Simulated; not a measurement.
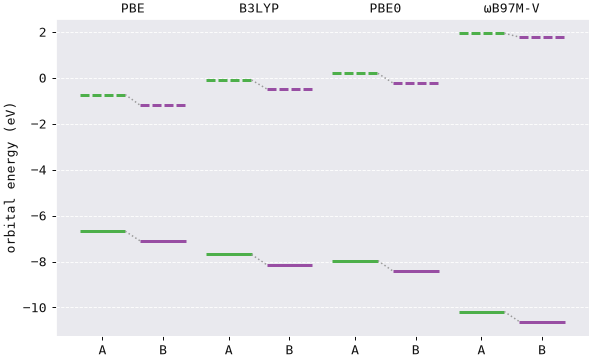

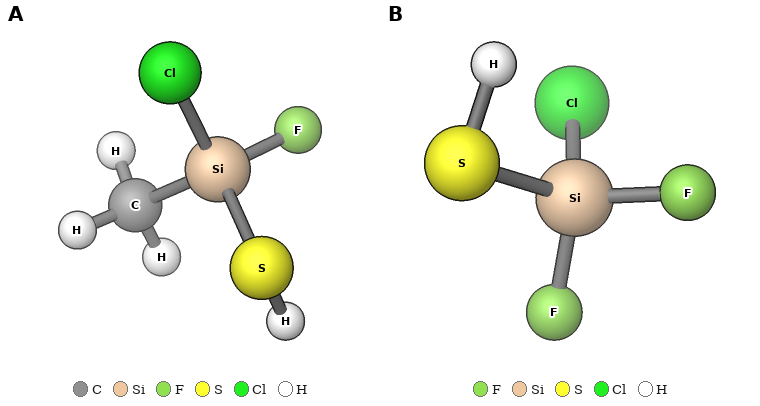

One change: A, CH₄ClFSSi (SMILES C[Si@](F)(S)Cl), becomes B, SiHSClF₂ (SMILES F[Si](F)(S)Cl). CH₃ on Si is replaced by F. HOMO (solid) and LUMO (dashed) computed in def2-TZVPP at PBE0-D4/def2-TZVP geometries, both minima by their frequencies, gas phase. Empty levels above zero depend strongly on the basis.

Q: What does the change do to HOMO and LUMO?

A: PBE: the HOMO falls by 0.43 eV, the LUMO falls by 0.47 eV, and the separation goes from 5.95 to 5.91 eV. B3LYP: the HOMO falls by 0.45 eV, the LUMO falls by 0.39 eV, and the separation goes from 7.60 to 7.66 eV. PBE0: the HOMO falls by 0.46 eV, the LUMO falls by 0.42 eV, and the separation goes from 8.16 to 8.19 eV. ωB97M-V: the HOMO falls by 0.44 eV, the LUMO falls by 0.17 eV, and the separation goes from 12.12 to 12.39 eV.

Q: Do the functionals agree on the effect?

A: They agree on the direction for both levels; the HOMO shift lies between −0.46 and −0.43 eV and the LUMO shift between −0.47 and −0.17 eV, while the separations themselves differ by up to 6.5 eV between functionals.
